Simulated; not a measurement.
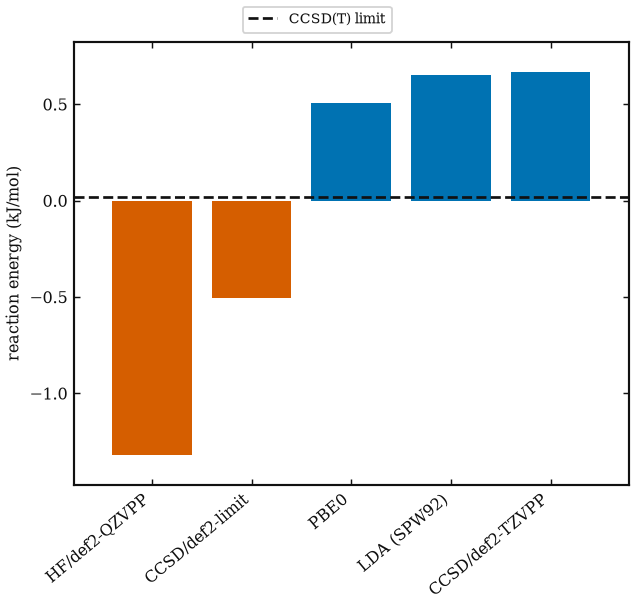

Electronic reaction energy of AlSiH₅SO (O[SiH]([AlH2])S) + BSiNH₂ClF (F[Si]1(Cl)BN1) → AlSiH₄SF (F[SiH]([AlH2])S) + BSiNH₃OCl (O[Si]1(Cl)BN1) (SMILES in brackets) at several levels (functionals in def2-TZVPP unless a basis is named), isolated molecules at PBE0-D4 triple-zeta geometries, minima by their frequencies, no zero-point or thermal terms. The line is frozen-core CCSD(T) at the basis limit (MP2 extrapolated from triple and quadruple zeta, plus CCSD(T) less MP2 in a smaller set). The distance of CCSD/def2-TZVPP to the limit includes basis error.

### What range do the values span, the line included?

From −1.3 kJ/mol (HF/def2-QZVPP) to 0.7 kJ/mol (CCSD/def2-TZVPP).

### Give the values.

```tsv
level	kJ/mol	less CCSD(T) limit
HF/def2-QZVPP	−1.3	−1.3
CCSD/def2-limit	−0.5	−0.5
PBE0	0.5	0.5
LDA (SPW92)	0.7	0.6
CCSD/def2-TZVPP	0.7	0.6
CCSD(T) limit	0.0	0.0
```
